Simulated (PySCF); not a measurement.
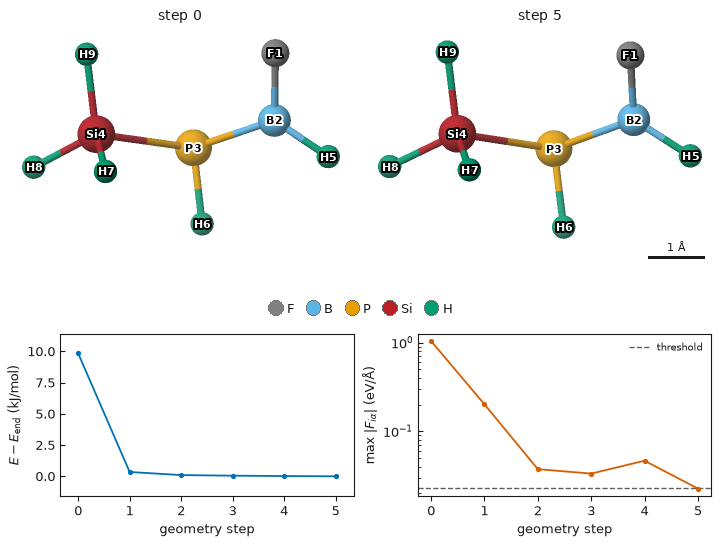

First and last geometry of a relaxation of BSiPH5F, with the history of the run. A ball-and-stick model, seen at a tilt.

The start comes from GFN2-xTB.

The calculation used PBE0-D3(BJ)/def2-SVP geometry optimisation, gas phase (PySCF). 

Read the history and describe the run.

It converged. The atom that moves furthest after the best rigid fit is F1 (0.15 Å). Largest moves by element: F 0.15 Å, H 0.09 Å, P 0.08 Å, Si 0.04 Å, B 0.02 Å. Among the contacts that change: B2–P3 1.858 → 1.905 Å, P3–H6 1.377 → 1.423 Å, B2–H5 1.174 → 1.210 Å, Si4–H8 1.462 → 1.492 Å. Among the angles between lasting bonds that change: B2–P3–Si4 103.7° → 99.8°, P3–Si4–H8 104.7° → 108.2°, P3–B2–H5 124.5° → 122.3°. Over 5 geometry steps the energy falls by 9.84 kJ/mol. The largest force component goes from 1 to 0.023 eV/Å. The run took of the order of 14 core-seconds on a shared host.

```csv
step,"E − E(0), kJ/mol","largest force component, eV/Å"
0,0.00,1.0380
1,-9.49,0.2012
2,-9.74,0.0374
3,-9.79,0.0333
4,-9.82,0.0465
5,-9.84,0.0226
```
